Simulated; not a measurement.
```sh
dft run in.yaml --threads 2 --pin off --events-out ev --progress --plain --max-ram 4352MiB
```

```yaml
crystal:
  periodic: [false, false, false]
  atoms:
    - {symbol: C, position_ang: [-0.373600, 0.381637, -0.367129]}
    - {symbol: C, position_ang: [-0.336128, -0.679860, 0.697171]}
    - {symbol: Se, position_ang: [1.092950, -0.548147, 1.805148]}
    - {symbol: H, position_ang: [-1.332519, 0.915270, -0.287786]}
    - {symbol: H, position_ang: [0.452022, 1.117656, -0.367402]}
    - {symbol: H, position_ang: [-0.413754, -0.115557, -1.347838]}
basis:
  gaussian: {orbitals: "def2-TZVPPD.json"}
total_charge: -1
hamiltonian: {xc: {name: wB97M-V}}
```

What structure does this define?

Formula C₂H₃Se⁻. This geometry has Cs symmetry. Coordination: 1 C tetrahedral; 1 C bent.

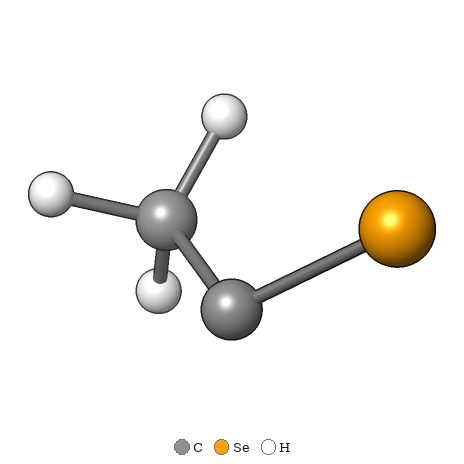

The wB97M-V/def2-TZVPPD run behind this (6 atoms in its input) took 9.5 s (wall time) on 2 threads of Intel Xeon Platinum 8259CL. The host was shared, and the program was a development build.
